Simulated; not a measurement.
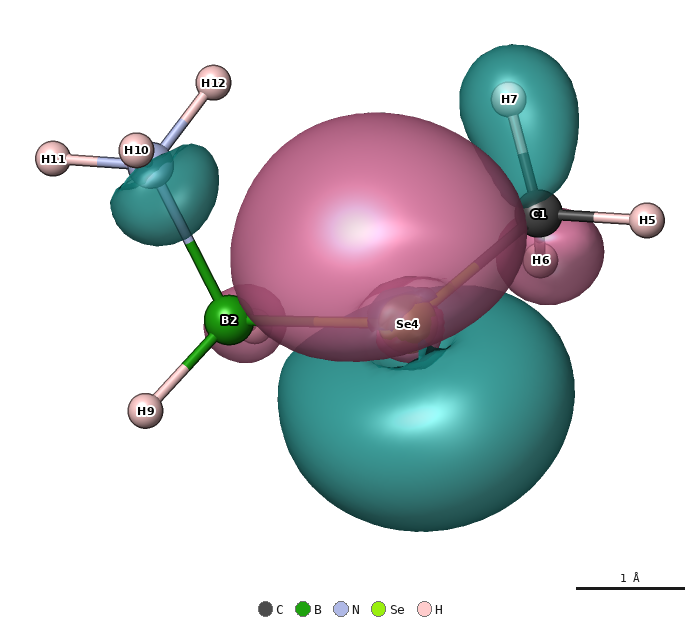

Figure. CH8BNSe (SMILES C[Se][BH2-][NH3+]). The HOMO at ±0.1 Å⁻³ᐟ² (teal and pink are the two phases), seen across its widest extent.

Geometry: PBE0-D3(BJ)/def2-SVP.

These are results of an electronic-structure code, isolated molecule in a Gaussian basis; Kohn-Sham density functional theory, functional PBE0, not measurements.

```xyz
12

C     0.2291   -0.9060   -1.3561
B     0.0534    1.2636    0.7714
N    -0.5718    2.4450   -0.1672
Se    1.4153    0.2748   -0.3458
H     0.8531   -1.6211   -1.9091
H    -0.4224   -1.4567   -0.6639
H    -0.3888   -0.3579   -2.0825
H    -0.8863    0.5660    1.1155
H     0.6280    1.8333    1.6834
H     0.1891    3.0026   -0.5615
H    -1.2014    3.0615    0.3524
H    -1.0900    2.0496   -0.9534
```

Describe this orbital and give its energy.

Answer. By Hirshfeld shares it lies mainly on Se4 (about 80 %); largely a lone pair of Se4. Its energy is −5.62 eV.

Time and hardware: the run behind this (12 atoms in its input) took 7.5 s of wall time on 2 threads of Intel Xeon Platinum 8488C (Sapphire Rapids). The host was shared with other jobs. The program was a development build.
